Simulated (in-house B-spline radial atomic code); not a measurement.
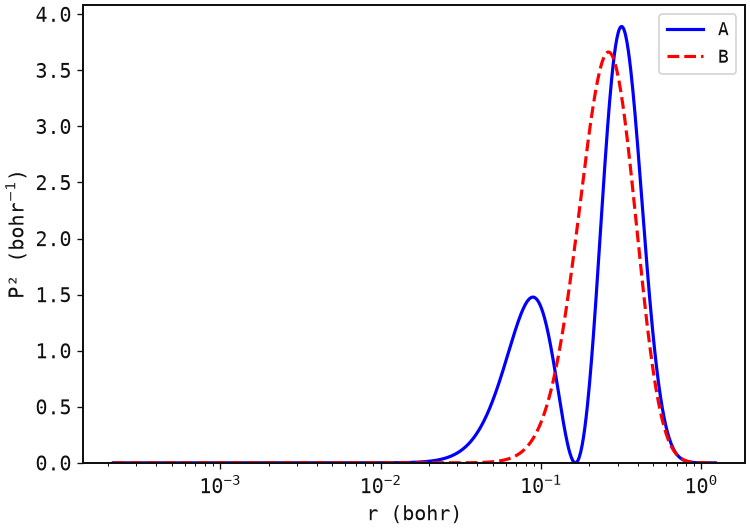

The neptunium ion Np³⁸⁺; electrons: [Kr] 4d10 4f9 (high spin). Method: non-relativistic B3LYP, spin-polarised, spherical density, exact exchange averaged over the configuration, point nucleus, basis-set limit; computed with an in-house B-spline radial code.

```
Z = 93
electrons = 55.0
configuration = [Kr] 4d10 4f9
hamiltonian = nr
method = b3lyp
spin_polarised = True
exact_exchange = averaged over the configuration
```

Launched within a batch that task.json describes:
```bash
python run_scf.py task.json out
```

The plot shows the radial probability densities P² of 4f up and 4d up.

Question: Which curve belongs to which orbital?

Answer: A is 4d up; B is 4f up. 4f up: outer maximum at 0.263 bohr, ⟨r⟩ = 0.312 bohr, 0 nodes, eigenvalue −1706 eV; 4d up: outer maximum at 0.317 bohr, ⟨r⟩ = 0.336 bohr, 1 node, eigenvalue −2031 eV.

Time and hardware: the run behind this took 0.28 s of wall time on one thread (processor not recorded).
